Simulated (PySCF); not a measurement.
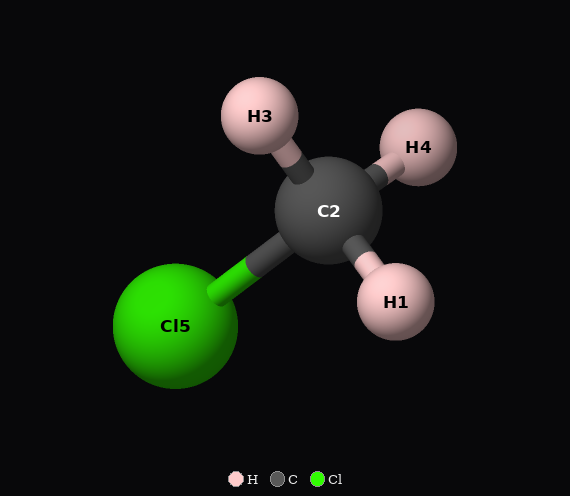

Computed geometry: GFN2-xTB optimisation. No frequency run is at hand to confirm it as a minimum. Properties computed with B3LYP/pcJ-1 indirect spin-spin coupling, non-relativistic, gas phase (PySCF 2.14.0). Isotopes: 13C, 1H.

Give the spin–spin coupling constants of these pairs, with the number of bonds between them: H1/C2, C2/H3, C2/H4, H1/H3, H1/H4, H3/H4.

| pair | bonds apart | J (Hz) |
| --- | --- | --- |
| H1, C2 | 1 | 155.6 |
| C2, H3 | 1 | 155.6 |
| C2, H4 | 1 | 155.6 |
| H1, H3 | 2 | −10.8 |
| H1, H4 | 2 | −10.8 |
| H3, H4 | 2 | −10.8 |

The B3LYP/pcJ-1 indirect spin-spin coupling run behind this (5 atoms in its input) took 2.4 s on one thread (processor not recorded).
